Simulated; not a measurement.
# What other settings do to the phonons of (SiC)1(AlN)2 [001] superlattice, started as zinc blende, part 2 of 2

Which inputs matter for the phonons of (SiC)1(AlN)2 [001] superlattice, started as zinc blende, and which break the run?

DFT LDA, scalar-relativistic, plane waves, PAW.

So far: Starting point; Zone-centre response.

The structure was built from a prototype and need not be the compound's stable phase.

### 2. Zone-centre response (continued)

Without the LO-TO term. Patterns of degenerate modes are one choice out of their space. Modes at Γ, with each element's share of the kinetic energy:

| mode | frequency (cm⁻¹) | symmetry | Al % | C % | N % | Si % |
| --- | --- | --- | --- | --- | --- | --- |
| 1 | 0.0 | acoustic | 44 | 10 | 23 | 23 |
| 2 | 0.0 | acoustic | 44 | 10 | 23 | 23 |
| 3 | 0.0 | acoustic | 44 | 10 | 23 | 23 |
| 4 | 277.3 | B1 | 55 | 5 | 18 | 22 |
| 5 | 281.8 | B2 | 42 | 2 | 18 | 39 |
| 6 | 316.1 | B2 | 61 | 11 | 7 | 21 |
| 7 | 318.0 | B1 | 55 | 11 | 7 | 27 |
| 8 | 451.3 | A1 | 44 | 12 | 12 | 32 |
| 9 | 473.2 | A1 | 61 | 1 | 26 | 13 |
| 10 | 547.6 | B2 | 3 | 1 | 80 | 17 |
| 11 | 599.4 | B1 | 26 | 0 | 74 | 0 |
| 12 | 668.7 | B1 | 21 | 1 | 77 | 2 |
| 13 | 678.3 | A1 | 27 | 6 | 61 | 6 |
| 14 | 719.1 | B2 | 23 | 51 | 26 | 0 |
| 15 | 731.1 | B2 | 28 | 26 | 46 | 0 |
| 16 | 794.6 | A1 | 16 | 3 | 69 | 12 |
| 17 | 871.8 | A1 | 8 | 69 | 8 | 15 |
| 18 | 892.6 | B1 | 0 | 73 | 0 | 26 |

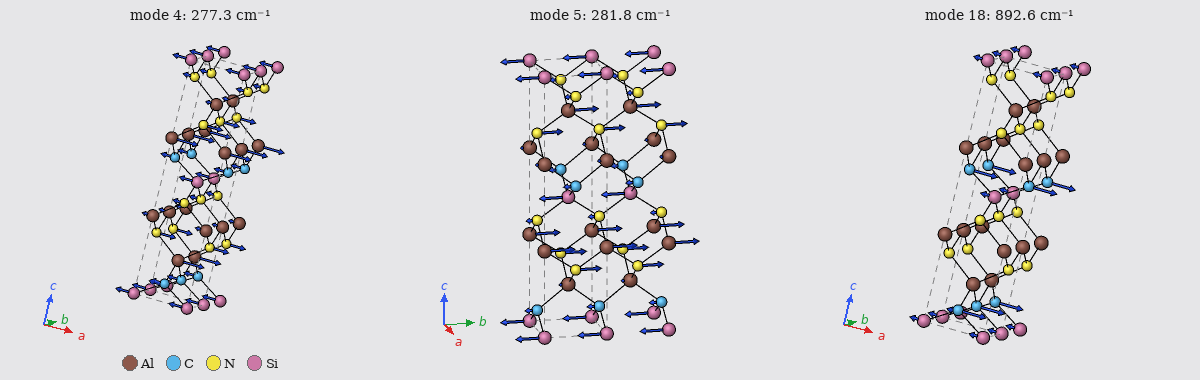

Displacement patterns of modes 4, 5 and 18 at Γ; arrows are exaggerated. 1×2×1 conventional cells are drawn. Some periodic images of atoms are drawn too.

Before it was imposed, the acoustic sum rule was missed by 2.0e-4 eV/Å² and the charge sum rule by 0.0025 e. Small misses are needed for a sound result but don't prove that mesh and cutoff are converged. The lowest optical mode is real, 277 cm⁻¹.

The log warns of the k mesh: “the force constants stand on the 8×8×8 k-mesh, whose period is 13.23 times the interband length at k = (0.0000, 0.0000, -0.5000), direct gap 1.518 eV, under 14: take them and everything formed from them as unconverged”.

### 3. Test: a supercell key

The change under test: a supercell key. Against the base run the input also has no field response, no Raman tensors and a cap on SCF iterations.

input.yaml

```yaml
crystal:
  lattice:
    - [2.1711840807, 2.1711840807, 0.0]
    - [-2.1730431919, 2.1730431919, 0.0]
    - [2.1721136363, -0.0009295556, 6.5071300184]
  atoms:
    - { symbol: Al, position: [0.3335886402, 0.6664113598, 0.3328227195] }
    - { symbol: Al, position: [0.6664064619, 0.3335935381, 0.6671870761] }
    - { symbol: C, position: [0.425172233, 0.074827767, 0.149655534] }
    - { symbol: "N", position: [0.7459569897, 0.7540430103, 0.5080860206] }
    - { symbol: "N", position: [0.0803050186, 0.4196949814, 0.8393899628] }
    - { symbol: Si, position: [-0.0014293435, 0.0014293435, 0.002858687] }
kpoints:
  mp_grid: { grid: [8, 8, 8] }
hamiltonian:
  xc: lda
scf:
  occupations: { method: fixed }
  max_iter: 90
output:
  eigenvalues: true
phonons:
  method: dfpt
  supercell: [2, 2, 2]
```

The run is started by

```bash
$ dft run input.yaml --threads 8 --pin off --max-ram 14336MiB --backend cpu --events-out ev --progress --plain --runs-dir out
```

Numbers of over 12 decimals in the logs are rounded to 6 here.

The log of the run:

```text
Error: invalid value for `phonons.supercell`: set with method: dfpt — a finite-displacement knob: the key is read under method: fd alone, which displaces atoms in that supercell; dfpt displaces nothing. How far the force constants reach is set under fd by supercell's repeats or qmesh's divisions, and under dfpt by the divisions of qmesh, the mesh of wave vectors that it solves, the costly one; without qmesh dfpt forms no density of states and no thermodynamic sums. Remove supercell
```

The job ended after 0.02 s (8 threads of Intel Xeon 6975P-C (Granite Rapids), shared host; peak memory 0.043 GiB).

The input was rejected at the start.

The program's message: “Error: invalid value for `phonons.supercell`: set with method: dfpt — a finite-displacement knob: the key is read under method: fd alone, which displaces atoms in that supercell; dfpt displaces nothin …”

The fault put into the input: a supercell asked of linear response.

### 4. Summary of results

| Item | Value |
| --- | --- |
| highest optical mode at the zone centre (no LO-TO term), base | 893 cm⁻¹ |
| lowest optical zone-centre mode, base | 277 cm⁻¹ |

**Reading.** With a supercell key the run was refused at the start: a supercell asked of linear response. With the field response the log warns that the k mesh is coarse for the force constants too, so the frequencies may not be converged. The starting cell was built on a prototype and not taken from a measurement, so the phase need not exist. These are harmonic frequencies at zero temperature: anharmonic shifts, linewidths and thermal expansion are left out.

[Logs are printed without paths, hosts, clocks, repeated set-up lines and the standing remarks that a program may print on its own settings, such as how far it seeks lower states.]

[Hosts, paths, dates, database ids (printed as entryN), source tags and the programs' standing remarks are cut or masked in the printed files.]
